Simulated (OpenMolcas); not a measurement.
# C3H6 (cyclopropane): a chain of runs

Aim: a single-point energy (UHF/def2-SVPD), then the energy (CASSCF(4,5)/def2-SVPD), then a single-point energy (CASPT2(4,5)/def2-SVPD), then a single-point energy, then the energy (SC-NEVPT2(4,5)/def2-SVPD), then the energy, then a single-point energy (MC-PDFT[tPBE](4,5)/def2-SVPD) of C3H6 (cyclopropane). 

The results are computed with OpenMolcas 26.06.

## Step 1: The system as given

C3H6: 9 atoms, total charge 0, spin state singlet. SMILES: `C1CC1`. The C1–H5 distance was set to 1.408 Å, away from the relaxed value.

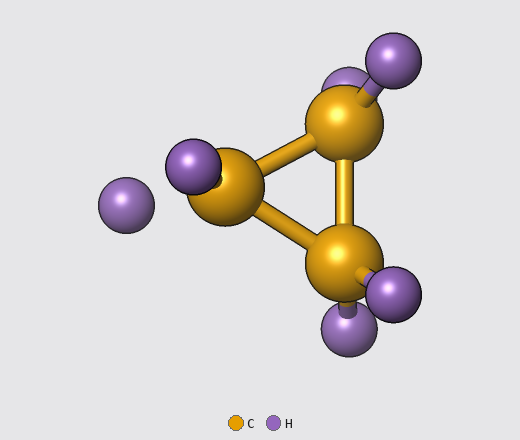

The structure, seen from a chosen angle (carbon amber, hydrogen purple).

## Step 2: The energy at UHF/def2-SVPD (run 1)

The input, step1.input:

```
* C3H6 Hartree-Fock
&GATEWAY
BasLib=$CurrDir
Coord
9
angstrom
C       -0.547326       0.221384      -0.433433
C        0.702674       0.671684       0.256467
C       -0.214126      -0.302216       0.928967
H       -1.362826       0.928284      -0.521233
H       -0.419800      -0.654400      -1.528000
H        0.736674       1.684784       0.637467
H        1.650374       0.304084      -0.116533
H        0.110574      -1.331816       1.012867
H       -0.803126       0.048684       1.767067
Basis=def2-SVPD
Group=NoSym
&SEWARD
&SCF
UHF
Scramble=0.25
PrOrbitals=0
```

The basis set def2-SVPD is read from a file made from the Basis Set Exchange's data (not shown).

The run is started by

```sh
$ export MOLCAS_MEM=1860
$ pymolcas step1.input > step1.log
```

Log:

```text
--- Start Module: gateway ---
[...]
--- Stop Module: gateway /rc=_RC_ALL_IS_WELL_ ---
--- Start Module: seward ---
[...]
      Basis functions          108
--- Stop Module: seward /rc=_RC_ALL_IS_WELL_ ---
[...]
--- Start Module: scf ---
[...]
       Convergence after  15 Iterations
[...]
::    Total SCF energy                               -116.9384988074
[...]
      Total spin, S                                     0.0000000001
[...]
      Total electronic charge=   24.000000
      Total            charge=   -0.000000
[...]
      Dipole Moment (debye):
      Origin of the operator (angstrom)=   -0.0189    0.1921    0.2446
                   X=  6.1239E-02               Y=  1.6402E-01               Z=  3.2102E-01           Total=  3.6566E-01
      Quadrupole Moment (debye*angstrom):
[...]
--- Stop Module: scf /rc=_RC_ALL_IS_WELL_ ---
[...]
```

Run time: 14 s. Hardware: 1 thread of Arm Neoverse V1, shared host; peak memory 0.63 GiB.

## Step 3: The energy at CASSCF(4,5)/def2-SVPD (run 2)

The input, step2.input:

```
&gateway
  baslib
  $CurrDir
  coord
  9
  angstrom
  C       -0.547326       0.221384      -0.433433
  C        0.702674       0.671684       0.256467
  C       -0.214126      -0.302216       0.928967
  H       -1.362826       0.928284      -0.521233
  H       -0.419800      -0.654400      -1.528000
  H        0.736674       1.684784       0.637467
  H        1.650374       0.304084      -0.116533
  H        0.110574      -1.331816       1.012867
  H       -0.803126       0.048684       1.767067
  basis
  def2-SVPD
  group
  NoSym

&seward

&rasscf
  fileorb
  $CurrDir/step1.UnaOrb
  spin
  1
  nactel
  4 0 0
  inactive
  10
  ras2
  5
  orblisting
  Nothing
```

The basis set def2-SVPD is read from a file made from the Basis Set Exchange's data (not shown).

The run is started by

```sh
$ export MOLCAS_MEM=1860
$ pymolcas step2.input > step2.log
```

Log:

```text
--- Start Module: gateway ---
[...]
--- Stop Module: gateway /rc=_RC_ALL_IS_WELL_ ---
--- Start Module: seward ---
[...]
      Basis functions          108
--- Stop Module: seward /rc=_RC_ALL_IS_WELL_ ---
[...]
--- Start Module: rasscf ---
[...]
      Number of active orbitals                  5
[...]
      Spin quantum number                      0.0
[...]
      Active orbitals                            5
[...]
      Number of CSFs                            50
[...]
      Number of root(s) required                 1
[...]
      Convergence after 25 iterations
[...]
      printout of CI-coefficients larger than  0.05 for root  1
      energy=    -116.988199
      conf/sym  11111     Coeff  Weight
             1  22000  -0.98205 0.96443
             8  20200   0.14230 0.02025
            22  02020   0.09258 0.00857
      Natural orbitals and occupation numbers for root  1
      sym 1:   1.977066   1.951213   0.045005   0.022160   0.004557
      ************************************************************************************************************************
      *                                                    Final results                                                     *
[...]
::    RASSCF root number  1 Total energy:   -116.98819865
[...]
      Total electronic charge=   24.000000
      Total            charge=   -0.000000
[...]
      Dipole Moment (debye):
      Origin of the operator (angstrom)=   -0.0189    0.1921    0.2446
                   X=  1.3601E-02               Y=  1.4640E-01               Z=  3.1245E-01           Total=  3.4532E-01
      Quadrupole Moment (debye*angstrom):
[...]
--- Stop Module: rasscf /rc=_RC_ALL_IS_WELL_ ---
[...]
```

It took 25 s on 1 thread of Arm Neoverse V1, shared host; peak memory 0.63 GiB.

## Step 4: A single-point energy at CASPT2(4,5)/def2-SVPD (run 3)

The input, step3.input:

```
>>> EXPORT MOLCAS_PRINT=2

&GATEWAY
  BasLib
  $CurrDir
  Coord
  9
  angstrom
  C       -0.547326       0.221384      -0.433433
  C        0.702674       0.671684       0.256467
  C       -0.214126      -0.302216       0.928967
  H       -1.362826       0.928284      -0.521233
  H       -0.419800      -0.654400      -1.528000
  H        0.736674       1.684784       0.637467
  H        1.650374       0.304084      -0.116533
  H        0.110574      -1.331816       1.012867
  H       -0.803126       0.048684       1.767067
  Basis
  def2-SVPD
  Group
  NoSym

&SEWARD

&RASSCF
  FileOrb
  $CurrDir/step2.RasOrb
  Spin
  1
  Nactel
  4 0 0
  Inactive
  10
  Ras2
  5
  OrbListing
  Nothing

&CASPT2
  IPEA
  0.25
  Imaginary
  0.1
  Frozen
  3
```

The basis set def2-SVPD is read from a file made from the Basis Set Exchange's data (not shown).

The run is started by

```sh
$ export MOLCAS_MEM=1860
$ pymolcas step3.input > step3.log
```

Log:

```text
--- Start Module: gateway ---
[...]
--- Stop Module: gateway /rc=_RC_ALL_IS_WELL_ ---
[...]
      Basis functions          108
[...]
--- Start Module: rasscf ---
[...]
      Number of active orbitals                  5
[...]
      Spin quantum number                      0.0
[...]
      Active orbitals                            5
[...]
      Number of CSFs                            50
[...]
      Number of root(s) required                 1
[...]
      Convergence after  4 iterations
[...]
      printout of CI-coefficients larger than  0.05 for root  1
      energy=    -116.988199
      conf/sym  11111     Coeff  Weight
             1  22000  -0.98205 0.96443
             8  20200   0.14230 0.02025
            22  02020   0.09258 0.00857
      Natural orbitals and occupation numbers for root  1
      sym 1:   1.977066   1.951213   0.045005   0.022159   0.004557
      ************************************************************************************************************************
      *                                                    Final results                                                     *
[...]
::    RASSCF root number  1 Total energy:   -116.98819865
[...]
      Total electronic charge=   24.000000
      Total            charge=   -0.000000
[...]
      Dipole Moment (debye):
      Origin of the operator (angstrom)=   -0.0189    0.1921    0.2446
                   X=  1.3588E-02               Y=  1.4638E-01               Z=  3.1242E-01           Total=  3.4528E-01
      Quadrupole Moment (debye*angstrom):
[...]
--- Stop Module: rasscf /rc=_RC_ALL_IS_WELL_ ---
[...]
--- Start Module: caspt2 ---
[...]
      E2 (Variational):          -0.3985398812
      Total energy:            -117.3867385328
[...]
      Reference weight:           0.88037
[...]
::    CASPT2 Root  1     Total energy:   -117.38673853
[...]
--- Stop Module: caspt2 /rc=_RC_ALL_IS_WELL_ ---
[...]
```

Wall time 14 s (1 thread of Arm Neoverse V1, shared host); peak memory 0.63 GiB.

## Step 5: A single-point energy at CASPT2[IPEA 0](4,5)/def2-SVPD (run 4)

The input, step4.input:

```
&GATEWAY
BASLIB
$CurrDir
COORD
9
angstrom
C       -0.547326       0.221384      -0.433433
C        0.702674       0.671684       0.256467
C       -0.214126      -0.302216       0.928967
H       -1.362826       0.928284      -0.521233
H       -0.419800      -0.654400      -1.528000
H        0.736674       1.684784       0.637467
H        1.650374       0.304084      -0.116533
H        0.110574      -1.331816       1.012867
H       -0.803126       0.048684       1.767067
BASIS
def2-SVPD
GROUP
NoSym
&SEWARD
&RASSCF
FILEORB
$CurrDir/step2.RasOrb
SPIN
1
NACTEL
4 0 0
INACTIVE
10
RAS2
5
ORBLISTING
Nothing
&CASPT2
IPEA
0
IMAGINARY
0.1
FROZEN
3
```

The basis set def2-SVPD is read from a file made from the Basis Set Exchange's data (not shown).

The run is started by

```sh
$ export MOLCAS_MEM=1860
$ pymolcas step4.input > step4.log
```

Log:

```text
--- Start Module: gateway ---
[...]
--- Stop Module: gateway /rc=_RC_ALL_IS_WELL_ ---
[...]
      Basis functions          108
[...]
--- Start Module: rasscf ---
[...]
      Number of active orbitals                  5
[...]
      Spin quantum number                      0.0
[...]
      Active orbitals                            5
[...]
      Number of CSFs                            50
[...]
      Number of root(s) required                 1
[...]
      Convergence after  4 iterations
[...]
      printout of CI-coefficients larger than  0.05 for root  1
      energy=    -116.988199
      conf/sym  11111     Coeff  Weight
             1  22000  -0.98205 0.96443
             8  20200   0.14230 0.02025
            22  02020   0.09258 0.00857
      Natural orbitals and occupation numbers for root  1
      sym 1:   1.977066   1.951213   0.045005   0.022159   0.004557
      ************************************************************************************************************************
      *                                                    Final results                                                     *
[...]
::    RASSCF root number  1 Total energy:   -116.98819865
[...]
      Total electronic charge=   24.000000
      Total            charge=   -0.000000
[...]
      Dipole Moment (debye):
      Origin of the operator (angstrom)=   -0.0189    0.1921    0.2446
                   X=  1.3588E-02               Y=  1.4638E-01               Z=  3.1242E-01           Total=  3.4528E-01
      Quadrupole Moment (debye*angstrom):
[...]
--- Stop Module: rasscf /rc=_RC_ALL_IS_WELL_ ---
[...]
--- Start Module: caspt2 ---
[...]
      E2 (Variational):          -0.3994199171
      Total energy:            -117.3876185686
[...]
      Reference weight:           0.87974
[...]
::    CASPT2 Root  1     Total energy:   -117.38761857
[...]
--- Stop Module: caspt2 /rc=_RC_ALL_IS_WELL_ ---
[...]
```

Run time: 14 s. Hardware: 1 thread of Arm Neoverse V1, shared host; peak memory 0.63 GiB.

## Step 6: The energy at SC-NEVPT2(4,5)/def2-SVPD (run 5)

The input, step5.inp:

```
* C3H6 NEVPT2

&GATEWAY
 BASLIB=$CurrDir
 COORD
 9
 angstrom
 C       -0.547326       0.221384      -0.433433
 C        0.702674       0.671684       0.256467
 C       -0.214126      -0.302216       0.928967
 H       -1.362826       0.928284      -0.521233
 H       -0.419800      -0.654400      -1.528000
 H        0.736674       1.684784       0.637467
 H        1.650374       0.304084      -0.116533
 H        0.110574      -1.331816       1.012867
 H       -0.803126       0.048684       1.767067
 BASIS=def2-SVPD
 GROUP=NoSym

&SEWARD

&RASSCF
 FILEORB=$CurrDir/step2.RasOrb
 SPIN=1
 NACTEL=4 0 0
 INACTIVE=10
 RAS2=5
 ORBLISTING=Nothing

&CASPT2
 SC-NEVPT2
 FROZEN=3
```

The basis set def2-SVPD is read from a file made from the Basis Set Exchange's data (not shown).

The run is started by

```sh
$ export MOLCAS_MEM=1860
$ pymolcas step5.inp > step5.log
```

Log:

```text
--- Start Module: gateway ---
[...]
--- Stop Module: gateway /rc=_RC_ALL_IS_WELL_ ---
[...]
      Basis functions          108
[...]
--- Start Module: rasscf ---
[...]
      Number of active orbitals                  5
[...]
      Spin quantum number                      0.0
[...]
      Active orbitals                            5
[...]
      Number of CSFs                            50
[...]
      Number of root(s) required                 1
[...]
      Convergence after  4 iterations
[...]
      printout of CI-coefficients larger than  0.05 for root  1
      energy=    -116.988199
      conf/sym  11111     Coeff  Weight
             1  22000  -0.98205 0.96443
             8  20200   0.14230 0.02025
            22  02020   0.09258 0.00857
      Natural orbitals and occupation numbers for root  1
      sym 1:   1.977066   1.951213   0.045005   0.022159   0.004557
      ************************************************************************************************************************
      *                                                    Final results                                                     *
[...]
::    RASSCF root number  1 Total energy:   -116.98819865
[...]
      Total electronic charge=   24.000000
      Total            charge=   -0.000000
[...]
      Dipole Moment (debye):
      Origin of the operator (angstrom)=   -0.0189    0.1921    0.2446
                   X=  1.3588E-02               Y=  1.4638E-01               Z=  3.1242E-01           Total=  3.4528E-01
      Quadrupole Moment (debye*angstrom):
[...]
--- Stop Module: rasscf /rc=_RC_ALL_IS_WELL_ ---
[...]
--- Start Module: caspt2 ---
[...]
      E2 (Variational):          -0.3912558168
[...]
      E2 (Variational):          -0.3907000838
      Total energy:            -117.3788987353
[...]
      Reference weight:           0.88532
[...]
::    SC-NEVPT2 Root  1     Total energy:   -117.37889874
[...]
```

Run time: 12 s. Hardware: 1 thread of Arm Neoverse V1, shared host; peak memory 0.63 GiB.

## Step 7: A single-point energy at PC-NEVPT2(4,5)/def2-SVPD (run 6)

The input, step6.inp:

```
>>> EXPORT MOLCAS_PRINT=2
&GATEWAY
BasLib
$CurrDir
Coord
9
angstrom
C       -0.547326       0.221384      -0.433433
C        0.702674       0.671684       0.256467
C       -0.214126      -0.302216       0.928967
H       -1.362826       0.928284      -0.521233
H       -0.419800      -0.654400      -1.528000
H        0.736674       1.684784       0.637467
H        1.650374       0.304084      -0.116533
H        0.110574      -1.331816       1.012867
H       -0.803126       0.048684       1.767067
Basis
def2-SVPD
Group
NoSym
&SEWARD
&RASSCF
FileOrb
$CurrDir/step2.RasOrb
Spin
1
Nactel
4 0 0
Inactive
10
Ras2
5
OrbListing
Nothing
&CASPT2
PC-NEVPT2
Frozen
3
```

The basis set def2-SVPD is read from a file made from the Basis Set Exchange's data (not shown).

The run is started by

```sh
$ export MOLCAS_MEM=1860
$ pymolcas step6.inp > step6.log
```

Log:

```text
--- Start Module: gateway ---
[...]
--- Stop Module: gateway /rc=_RC_ALL_IS_WELL_ ---
[...]
      Basis functions          108
[...]
--- Start Module: rasscf ---
[...]
      Number of active orbitals                  5
[...]
      Spin quantum number                      0.0
[...]
      Active orbitals                            5
[...]
      Number of CSFs                            50
[...]
      Number of root(s) required                 1
[...]
      Convergence after  4 iterations
[...]
      printout of CI-coefficients larger than  0.05 for root  1
      energy=    -116.988199
      conf/sym  11111     Coeff  Weight
             1  22000  -0.98205 0.96443
             8  20200   0.14230 0.02025
            22  02020   0.09258 0.00857
      Natural orbitals and occupation numbers for root  1
      sym 1:   1.977066   1.951213   0.045005   0.022159   0.004557
      ************************************************************************************************************************
      *                                                    Final results                                                     *
[...]
::    RASSCF root number  1 Total energy:   -116.98819865
[...]
      Total electronic charge=   24.000000
      Total            charge=   -0.000000
[...]
      Dipole Moment (debye):
      Origin of the operator (angstrom)=   -0.0189    0.1921    0.2446
                   X=  1.3588E-02               Y=  1.4638E-01               Z=  3.1242E-01           Total=  3.4528E-01
      Quadrupole Moment (debye*angstrom):
[...]
--- Stop Module: rasscf /rc=_RC_ALL_IS_WELL_ ---
[...]
--- Start Module: caspt2 ---
[...]
      E2 (Variational):          -0.3912558168
[...]
      E2 (Variational):          -0.3907000838
      Total energy:            -117.3788987353
[...]
      Reference weight:           0.88532
[...]
::    PC-NEVPT2 Root  1     Total energy:   -117.37945447
[...]
```

It took 12 s on 1 thread of Arm Neoverse V1, shared host; peak memory 0.63 GiB.

## Step 8: The energy at MC-PDFT[tPBE](4,5)/def2-SVPD (run 7)

The input, step7.input:

```
>>> EXPORT MOLCAS_PRINT=2
&GATEWAY
BasLib = $CurrDir
Coord
9
angstrom
C       -0.547326       0.221384      -0.433433
C        0.702674       0.671684       0.256467
C       -0.214126      -0.302216       0.928967
H       -1.362826       0.928284      -0.521233
H       -0.419800      -0.654400      -1.528000
H        0.736674       1.684784       0.637467
H        1.650374       0.304084      -0.116533
H        0.110574      -1.331816       1.012867
H       -0.803126       0.048684       1.767067
Basis = def2-SVPD
Group = NoSym
&SEWARD
&RASSCF
FileOrb = $CurrDir/step2.RasOrb
Spin = 1
Nactel = 4 0 0
Inactive = 10
Ras2 = 5
OrbListing = Nothing
&MCPDFT
KSDFT = T:PBE
```

The basis set def2-SVPD is read from a file made from the Basis Set Exchange's data (not shown).

The run is started by

```sh
$ export MOLCAS_MEM=1860
$ pymolcas step7.input > step7.log
```

Log:

```text
--- Start Module: gateway ---
[...]
--- Stop Module: gateway /rc=_RC_ALL_IS_WELL_ ---
[...]
      Basis functions          108
[...]
--- Start Module: rasscf ---
[...]
      Number of active orbitals                  5
[...]
      Spin quantum number                      0.0
[...]
      Active orbitals                            5
[...]
      Number of CSFs                            50
[...]
      Number of root(s) required                 1
[...]
      Convergence after  4 iterations
[...]
      printout of CI-coefficients larger than  0.05 for root  1
      energy=    -116.988199
      conf/sym  11111     Coeff  Weight
             1  22000  -0.98205 0.96443
             8  20200   0.14230 0.02025
            22  02020   0.09258 0.00857
      Natural orbitals and occupation numbers for root  1
      sym 1:   1.977066   1.951213   0.045005   0.022159   0.004557
      ************************************************************************************************************************
      *                                                    Final results                                                     *
[...]
::    RASSCF root number  1 Total energy:   -116.98819865
[...]
      Total electronic charge=   24.000000
      Total            charge=   -0.000000
[...]
      Dipole Moment (debye):
      Origin of the operator (angstrom)=   -0.0189    0.1921    0.2446
                   X=  1.3588E-02               Y=  1.4638E-01               Z=  3.1242E-01           Total=  3.4528E-01
      Quadrupole Moment (debye*angstrom):
[...]
--- Stop Module: rasscf /rc=_RC_ALL_IS_WELL_ ---
[...]
--- Start Module: mcpdft ---
[...]
::    MCPDFT root number  1 Total energy:   -117.59136517
--- Stop Module: mcpdft /rc=_RC_ALL_IS_WELL_ ---
[...]
```

Wall time 13 s (1 thread of Arm Neoverse V1, shared host); peak memory 0.63 GiB.

## Step 9: Outcome

| quantity | value |
| --- | --- |
| run 1, UHF/def2-SVPD: total energy | -116.93850 Eh |
| run 1, UHF/def2-SVPD: dipole moment | 0.37 D |
| run 1, UHF/def2-SVPD: HOMO energy | -11.39 eV |
| run 1, UHF/def2-SVPD: LUMO energy | 2.95 eV |
| run 1, UHF/def2-SVPD: HOMO–LUMO gap | 14.34 eV |
| run 2, CASSCF(4,5)/def2-SVPD: total energy | -116.98820 Eh |
| run 2, CASSCF(4,5)/def2-SVPD: dipole moment (CASSCF density) | 0.35 D |
| run 3, CASPT2(4,5)/def2-SVPD: total energy | -117.38674 Eh |
| run 3, CASPT2(4,5)/def2-SVPD: dipole moment (CASSCF density) | 0.35 D |
| run 4, CASPT2[IPEA 0](4,5)/def2-SVPD: total energy | -117.38762 Eh |
| run 4, CASPT2[IPEA 0](4,5)/def2-SVPD: dipole moment (CASSCF density) | 0.35 D |
| run 5, SC-NEVPT2(4,5)/def2-SVPD: total energy | -117.37890 Eh |
| run 5, SC-NEVPT2(4,5)/def2-SVPD: dipole moment (CASSCF density) | 0.35 D |
| run 6, PC-NEVPT2(4,5)/def2-SVPD: total energy | -117.37945 Eh |
| run 6, PC-NEVPT2(4,5)/def2-SVPD: dipole moment (CASSCF density) | 0.35 D |
| run 7, MC-PDFT[tPBE](4,5)/def2-SVPD: total energy | -117.59137 Eh |
| run 7, MC-PDFT[tPBE](4,5)/def2-SVPD: dipole moment (CASSCF density) | 0.35 D |

What this shows: Mulliken charges (run 1, UHF/def2-SVPD) run from -0.16 on H4 to +0.34 on H5; in a basis this large or diffuse they mean little. Mulliken charges (run 2, CASSCF(4,5)/def2-SVPD) run from -0.15 on H4 to +0.25 on H5; in a basis this large or diffuse they mean little. Mulliken charges (run 3, CASPT2(4,5)/def2-SVPD) of the CASSCF density run from -0.15 on H4 to +0.25 on H5; in a basis this large or diffuse they mean little.
